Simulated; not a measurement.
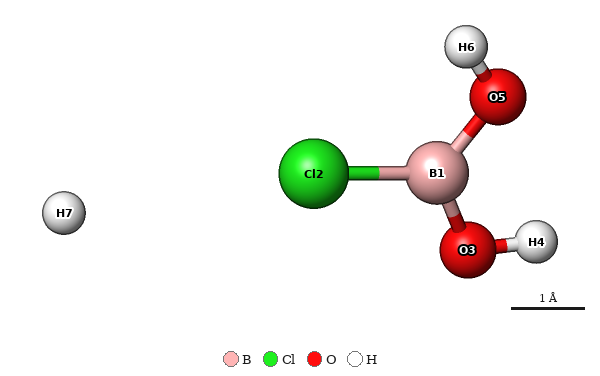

Figure 1. The structure as given in the input (ball-and-stick view, seen at a tilt; atoms are numbered from 1 in the order of the input). Bond lengths as drawn: B–Cl 1.79 Å, B–O 1.36 to 1.37 Å and H–O 0.97 to 0.98 Å.

## BH3ClO2: nudged elastic band (part 1 of 2)

The run: nudged elastic band of BH3ClO2, multiplicity 2. Method and program: UKS PBE/def2-SVP.

The run did not end well. It belongs to a series of runs on one base structure; here: band between the two ends.

## Input file
```yaml
crystal:
  periodic: [false, false, false]
  atoms:
    - { symbol: B, position_ang: [0.04533, -0.262917, -0.095979] }
    - { symbol: Cl, position_ang: [-0.286968, 0.098686, 1.621747] }
    - { symbol: O, position_ang: [1.342703, -0.288385, -0.49937] }
    - { symbol: H, position_ang: [1.404961, -0.495564, -1.450439] }
    - { symbol: O, position_ang: [-0.973214, -0.50876, -0.974172] }
    - { symbol: H, position_ang: [-1.847019, -0.458177, -0.548638] }
    - { symbol: H, position_ang: [0.104309, 0.116518, 5.070451] }
magnetization:
  spin_polarized: true
  initial_magnetization: 1
basis:
  gaussian: { orbitals: def2-SVP }
hamiltonian:
  xc: pbe
neb:
  order_check: false
  images: 5
  f_tol: 0.05
  max_iterations: 60
  final_atoms:
    - { symbol: B, position_ang: [0.20392573, -0.3184756, -0.792291] }
    - { symbol: Cl, position_ang: [-1.76847836, 0.3355472, 2.9170626] }
    - { symbol: O, position_ang: [1.19804406, -0.66856161, -1.6566659] }
    - { symbol: H, position_ang: [0.91969663, -0.54780459, -2.58038552] }
    - { symbol: O, position_ang: [0.39132807, -0.41413731, 0.5464741] }
    - { symbol: H, position_ang: [-0.39683706, -0.13292181, 1.05524445] }
    - { symbol: H, position_ang: [-0.75757706, -0.0522453, 3.63416126] }
  initial_path:
    images:
      - { positions_ang: [[0.04533, -0.262917, -0.095979], [-0.286968, 0.098686, 1.621747], [1.342703, -0.288385, -0.49937], [1.404961, -0.495564, -1.450439], [-0.973214, -0.50876, -0.974172], [-1.847019, -0.458177, -0.548638], [0.104309, 0.116518, 5.070451]] }
      - { positions_ang: [[0.02973631, -0.17534464, -0.06405609], [-0.1931735, 0.0664502, 1.78442618], [1.3021279, -0.1888832, -0.56718932], [1.44653364, -0.64343852, -1.25234049], [-1.05584857, -0.34316535, -0.88531105], [-1.8058611, -0.59313043, -0.53215672], [0.06658734, 0.07891294, 4.64022748]] }
      - { positions_ang: [[0.01414261, -0.08777229, -0.03213318], [-0.09937901, 0.0342144, 1.94710537], [1.26155279, -0.0893814, -0.63500864], [1.48810627, -0.79131303, -1.05424197], [-1.13848314, -0.17757069, -0.79645009], [-1.76470321, -0.72808387, -0.51567545], [0.02886568, 0.04130789, 4.21000397]] }
      - { positions_ang: [[-0.00145108, -0.00019993, -0.00021028], [-0.00558451, 0.0019786, 2.10978455], [1.22097769, 0.01012039, -0.70282796], [1.52967891, -0.93918755, -0.85614346], [-1.22111771, -0.01197604, -0.70758914], [-1.72354531, -0.8630373, -0.49919417], [-0.00885598, 0.00370283, 3.77978045]] }
      - { positions_ang: [[0.06700785, -0.10629182, -0.26423719], [-0.59321579, 0.11316813, 2.37887723], [1.21333314, -0.21610694, -1.02077394], [1.32635148, -0.80872656, -1.43089081], [-0.68363578, -0.1460298, -0.28956806], [-1.28130923, -0.61966547, 0.01895204], [-0.25842968, -0.01494655, 3.73124072]] }
      - { positions_ang: [[0.13546679, -0.21238371, -0.52826409], [-1.18084708, 0.22435767, 2.64796992], [1.2056886, -0.44233427, -1.33871992], [1.12302406, -0.67826557, -2.00563816], [-0.14615386, -0.28008355, 0.12845302], [-0.83907314, -0.37629364, 0.53709825], [-0.50800337, -0.03359592, 3.68270099]] }
      - { positions_ang: [[0.20392573, -0.3184756, -0.792291], [-1.76847836, 0.3355472, 2.9170626], [1.19804406, -0.66856161, -1.6566659], [0.91969663, -0.54780459, -2.58038552], [0.39132807, -0.41413731, 0.5464741], [-0.39683706, -0.13292181, 1.05524445], [-0.75757706, -0.0522453, 3.63416126]] }
```

Run as:
```bash
dft run input.yaml --threads 2 --pin off --max-ram 3072MiB --backend cpu --events-out ev --progress --plain --runs-dir out
```

## Output
```
Engine: dft, aarch64-unknown-linux-gnu
Functional definition: PBE
  parameter kappa = 0.804
  parameter beta = 0.06672455060314922
  exchange = pbe_x(kappa = kappa, mu = beta*pi^2/3)
  correlation = pbe_c(beta = beta)
809 factors; their error is unknown
mean field evaluation 1: about -17317.5425 eV, gradient 4.7e1 eV
mean field evaluation 2: about -17296.0166 eV, gradient 8.8e1 eV
mean field evaluation 4: about -17325.2449 eV, gradient 2.5e0 eV
mean field evaluation 8: about -17325.2731 eV, gradient 1.1e-1 eV
mean field evaluation 16: about -17325.2448 eV, gradient 3.1e-5 eV
mean field -17325.24483284 eV, -636.6910041341 hartree, gradient 3.1e-5 eV, S^2 0.750002; 0 other end points of the search recorded, 0 dependent functions left out
the calculation of the forces begins
reference -17325.24487251 eV, -636.6910055919 hartree; 21, 20 occupied and 54, 55 virtual orbitals, 809 factors
809 factors; their error is unknown
mean field evaluation 32: about -17324.5037 eV, gradient 2.3e-5 eV
mean field -17324.50365298 eV, -636.6637662767 hartree, gradient 2.3e-5 eV, S^2 0.752128; 0 other end points of the search recorded, 0 dependent functions left out
[... from here on the field's lines of each further geometry are left out, up to the last ...]
NEB iter   1: max|band force component| = 2.252e2 eV/Å  barrier→ = 47.5618 eV  barrier← = 46.8206 eV  Δτ_max = 0.2000 Å  (251 SCF iters)
NEB iter   2: max|band force component| = 1.296e2 eV/Å  barrier→ = 22.3183 eV  barrier← = 21.5771 eV  Δτ_max = 0.2000 Å  (172 SCF iters)
NEB iter   3: max|band force component| = 5.533e1 eV/Å  barrier→ = 9.1233 eV  barrier← = 8.3821 eV  Δτ_max = 0.2000 Å  (169 SCF iters)
NEB iter   4: max|band force component| = 2.538e1 eV/Å  barrier→ = 4.5528 eV  barrier← = 3.8116 eV  Δτ_max = 0.2000 Å  (171 SCF iters)
NEB iter   5: max|band force component| = 1.040e1 eV/Å  barrier→ = 2.4005 eV  barrier← = 1.6594 eV  Δτ_max = 0.2000 Å  (161 SCF iters)
NEB iter   6: max|band force component| = 5.276e0 eV/Å  barrier→ = 1.6648 eV  barrier← = 0.9237 eV  Δτ_max = 0.2000 Å  (156 SCF iters)
NEB iter   7: max|band force component| = 5.695e0 eV/Å  barrier→ = 3.1430 eV  barrier← = 2.4018 eV  Δτ_max = 0.1048 Å  (165 SCF iters)
NEB iter   8: max|band force component| = 2.639e0 eV/Å  barrier→ = 1.6755 eV  barrier← = 0.9343 eV  Δτ_max = 0.1015 Å  (155 SCF iters)
NEB iter   9: max|band force component| = 2.216e0 eV/Å  barrier→ = 1.5122 eV  barrier← = 0.7710 eV  Δτ_max = 0.1019 Å  (153 SCF iters)
NEB iter  10: max|band force component| = 1.659e0 eV/Å  barrier→ = 1.4303 eV  barrier← = 0.6892 eV  Δτ_max = 0.1012 Å  (154 SCF iters)
NEB iter  11: max|band force component| = 6.748e-1 eV/Å  barrier→ = 1.2411 eV  barrier← = 0.4999 eV  Δτ_max = 0.2000 Å  (154 SCF iters)
NEB iter  12: max|band force component| = 1.398e0 eV/Å  barrier→ = 0.9982 eV  barrier← = 0.2570 eV  Δτ_max = 0.1001 Å  (161 SCF iters)
NEB iter  13: max|band force component| = 7.922e-1 eV/Å  barrier→ = 0.9455 eV  barrier← = 0.2043 eV  Δτ_max = 0.1005 Å  (150 SCF iters)
NEB iter  14: max|band force component| = 1.935e0 eV/Å  barrier→ = 0.8359 eV  barrier← = 0.0947 eV  CI = image 2  Δτ_max = 0.1014 Å  (151 SCF iters)
NEB iter  15: max|band force component| = 4.804e-1 eV/Å  barrier→ = 0.8244 eV  barrier← = 0.0832 eV  CI = image 3  Δτ_max = 0.2000 Å  (146 SCF iters)
NEB iter  16: max|band force component| = 2.049e0 eV/Å  barrier→ = 1.1195 eV  barrier← = 0.3783 eV  CI = image 2  Δτ_max = 0.1006 Å  (153 SCF iters)
NEB iter  17: max|band force component| = 1.801e0 eV/Å  barrier→ = 0.9707 eV  barrier← = 0.2296 eV  CI = image 2  Δτ_max = 0.2000 Å  (151 SCF iters)
NEB iter  18: max|band force component| = 7.452e-1 eV/Å  barrier→ = 0.8335 eV  barrier← = 0.0923 eV  CI = image 3  Δτ_max = 0.2000 Å  (148 SCF iters)
NEB iter  19: max|band force component| = 6.160e-1 eV/Å  barrier→ = 0.8135 eV  barrier← = 0.0723 eV  CI = image 3  Δτ_max = 0.1999 Å  (146 SCF iters)
NEB iter  20: max|band force component| = 1.637e0 eV/Å  barrier→ = 1.0184 eV  barrier← = 0.2772 eV  CI = image 2  Δτ_max = 0.2000 Å  (152 SCF iters)
NEB iter  21: max|band force component| = 1.340e0 eV/Å  barrier→ = 0.9288 eV  barrier← = 0.1876 eV  CI = image 2  Δτ_max = 0.2000 Å  (153 SCF iters)
NEB iter  22: max|band force component| = 1.296e0 eV/Å  barrier→ = 0.8301 eV  barrier← = 0.0889 eV  CI = image 3  Δτ_max = 0.1986 Å  (152 SCF iters)
NEB iter  23: max|band force component| = 7.303e-1 eV/Å  barrier→ = 0.8389 eV  barrier← = 0.0978 eV  CI = image 3  Δτ_max = 0.2000 Å  (157 SCF iters)
NEB iter  24: max|band force component| = 6.873e-1 eV/Å  barrier→ = 0.8304 eV  barrier← = 0.0892 eV  CI = image 3  Δτ_max = 0.1968 Å  (158 SCF iters)
NEB iter  25: max|band force component| = 7.416e-1 eV/Å  barrier→ = 0.8541 eV  barrier← = 0.1129 eV  CI = image 3  Δτ_max = 0.2000 Å  (156 SCF iters)
NEB iter  26: max|band force component| = 8.338e-1 eV/Å  barrier→ = 0.8920 eV  barrier← = 0.1508 eV  CI = image 3  Δτ_max = 0.1003 Å  (155 SCF iters)
NEB iter  27: max|band force component| = 9.110e-1 eV/Å  barrier→ = 0.9077 eV  barrier← = 0.1665 eV  CI = image 3  Δτ_max = 0.1897 Å  (149 SCF iters)
NEB iter  28: max|band force component| = 1.096e0 eV/Å  barrier→ = 1.0414 eV  barrier← = 0.3002 eV  CI = image 3  Δτ_max = 0.1974 Å  (154 SCF iters)
NEB iter  29: max|band force component| = 1.200e0 eV/Å  barrier→ = 0.9951 eV  barrier← = 0.2540 eV  CI = image 3  Δτ_max = 0.2000 Å  (159 SCF iters)
NEB iter  30: max|band force component| = 1.371e0 eV/Å  barrier→ = 1.0067 eV  barrier← = 0.2655 eV  CI = image 3  Δτ_max = 0.1004 Å  (162 SCF iters)
NEB iter  31: max|band force component| = 8.913e-1 eV/Å  barrier→ = 1.0074 eV  barrier← = 0.2662 eV  CI = image 3  Δτ_max = 0.1978 Å  (153 SCF iters)
NEB iter  32: max|band force component| = 6.452e-1 eV/Å  barrier→ = 1.0109 eV  barrier← = 0.2698 eV  CI = image 3  Δτ_max = 0.2000 Å  (154 SCF iters)
NEB iter  33: max|band force component| = 5.615e-1 eV/Å  barrier→ = 1.0149 eV  barrier← = 0.2737 eV  CI = image 3  Δτ_max = 0.1984 Å  (155 SCF iters)
NEB iter  34: max|band force component| = 1.874e0 eV/Å  barrier→ = 1.0960 eV  barrier← = 0.3548 eV  CI = image 3  Δτ_max = 0.1061 Å  (158 SCF iters)
NEB iter  35: max|band force component| = 5.362e-1 eV/Å  barrier→ = 1.0841 eV  barrier← = 0.3429 eV  CI = image 3  Δτ_max = 0.1996 Å  (154 SCF iters)
NEB iter  36: max|band force component| = 2.652e-1 eV/Å  barrier→ = 1.0496 eV  barrier← = 0.3084 eV  CI = image 3  Δτ_max = 0.2000 Å  (157 SCF iters)
NEB iter  37: max|band force component| = 6.084e-1 eV/Å  barrier→ = 1.0398 eV  barrier← = 0.2986 eV  CI = image 3  Δτ_max = 0.1004 Å  (156 SCF iters)
NEB iter  38: max|band force component| = 2.405e-1 eV/Å  barrier→ = 1.0433 eV  barrier← = 0.3021 eV  CI = image 3  Δτ_max = 0.1987 Å  (153 SCF iters)
NEB iter  39: max|band force component| = 4.706e-1 eV/Å  barrier→ = 1.0375 eV  barrier← = 0.2964 eV  CI = image 3  Δτ_max = 0.1009 Å  (153 SCF iters)
NEB iter  40: max|band force component| = 5.110e-1 eV/Å  barrier→ = 1.0413 eV  barrier← = 0.3002 eV  CI = image 3  Δτ_max = 0.0998 Å  (149 SCF iters)
NEB iter  41: max|band force component| = 9.416e-1 eV/Å  barrier→ = 1.0154 eV  barrier← = 0.2742 eV  CI = image 3  Δτ_max = 0.1016 Å  (154 SCF iters)
NEB iter  42: max|band force component| = 1.428e0 eV/Å  barrier→ = 0.9878 eV  barrier← = 0.2467 eV  CI = image 3  Δτ_max = 0.1993 Å  (143 SCF iters)
NEB iter  43: max|band force component| = 8.881e-1 eV/Å  barrier→ = 1.0539 eV  barrier← = 0.3128 eV  CI = image 3  Δτ_max = 0.2000 Å  (147 SCF iters)
NEB iter  44: max|band force component| = 8.544e-1 eV/Å  barrier→ = 1.0494 eV  barrier← = 0.3083 eV  CI = image 3  Δτ_max = 0.1039 Å  (161 SCF iters)
NEB iter  45: max|band force component| = 6.556e-1 eV/Å  barrier→ = 1.0715 eV  barrier← = 0.3303 eV  CI = image 3  Δτ_max = 0.1014 Å  (152 SCF iters)
NEB iter  46: max|band force component| = 8.089e-1 eV/Å  barrier→ = 1.0820 eV  barrier← = 0.3408 eV  CI = image 3  Δτ_max = 0.0506 Å  (152 SCF iters)
NEB iter  47: max|band force component| = 5.278e-1 eV/Å  barrier→ = 1.0684 eV  barrier← = 0.3272 eV  CI = image 3  Δτ_max = 0.0507 Å  (146 SCF iters)
NEB iter  48: max|band force component| = 2.920e-1 eV/Å  barrier→ = 1.0546 eV  barrier← = 0.3134 eV  CI = image 3  Δτ_max = 0.0505 Å  (152 SCF iters)
NEB iter  49: max|band force component| = 3.029e-1 eV/Å  barrier→ = 1.0536 eV  barrier← = 0.3124 eV  CI = image 3  Δτ_max = 0.0499 Å  (147 SCF iters)
NEB iter  50: max|band force component| = 4.061e-1 eV/Å  barrier→ = 1.0250 eV  barrier← = 0.2838 eV  CI = image 3  Δτ_max = 0.0505 Å  (150 SCF iters)
NEB iter  51: max|band force component| = 5.509e-1 eV/Å  barrier→ = 1.0064 eV  barrier← = 0.2653 eV  CI = image 3  Δτ_max = 0.1024 Å  (145 SCF iters)
NEB iter  52: max|band force component| = 8.263e-1 eV/Å  barrier→ = 0.9816 eV  barrier← = 0.2405 eV  CI = image 3  Δτ_max = 0.1978 Å  (150 SCF iters)
NEB iter  53: max|band force component| = 1.011e0 eV/Å  barrier→ = 0.9717 eV  barrier← = 0.2305 eV  CI = image 3  Δτ_max = 0.1979 Å  (148 SCF iters)
NEB iter  54: max|band force component| = 1.125e0 eV/Å  barrier→ = 0.9719 eV  barrier← = 0.2307 eV  CI = image 3  Δτ_max = 0.2000 Å  (152 SCF iters)
NEB iter  55: max|band force component| = 1.471e0 eV/Å  barrier→ = 1.0006 eV  barrier← = 0.2594 eV  CI = image 3  Δτ_max = 0.1000 Å  (148 SCF iters)
NEB iter  56: max|band force component| = 1.489e0 eV/Å  barrier→ = 0.9938 eV  barrier← = 0.2526 eV  CI = image 3  Δτ_max = 0.2000 Å  (149 SCF iters)
NEB iter  57: max|band force component| = 1.478e0 eV/Å  barrier→ = 0.9876 eV  barrier← = 0.2464 eV  CI = image 3  Δτ_max = 0.2000 Å  (156 SCF iters)
NEB iter  58: max|band force component| = 8.250e-1 eV/Å  barrier→ = 0.9379 eV  barrier← = 0.1967 eV  CI = image 3  Δτ_max = 0.1967 Å  (155 SCF iters)
NEB iter  59: max|band force component| = 7.719e-1 eV/Å  barrier→ = 0.9180 eV  barrier← = 0.1768 eV  CI = image 3  Δτ_max = 0.1176 Å  (159 SCF iters)
the calculation of the forces begins
reference -17324.72042136 eV, -636.6717323677 hartree; 21, 20 occupied and 54, 55 virtual orbitals, 809 factors
these checks for a lower state are left out or cut short: starts, cluster_reference, orbital_swaps, neighbouring_geometries, increment
809 factors; their error is unknown
mean field -17324.57409270 eV, -636.6663548888 hartree, gradient 1.9e-5 eV, S^2 0.752183; 0 other end points of the search recorded, 0 dependent functions left out
the calculation of the forces begins
reference -17324.57412398 eV, -636.6663560381 hartree; 21, 20 occupied and 54, 55 virtual orbitals, 809 factors
NEB iter  60: max|band force component| = 8.966e-1 eV/Å  barrier→ = 0.9163 eV  barrier← = 0.1752 eV  CI = image 3  Δτ_max = 0.0601 Å  (160 SCF iters)
```

The PBE/def2-SVP path search behind this (7 atoms in its input) lasted 7.9 min of wall time on 2 threads of Arm Neoverse V1, with a peak memory of 0.15 GiB. The host was shared, so the time is rough. The program was a development build.
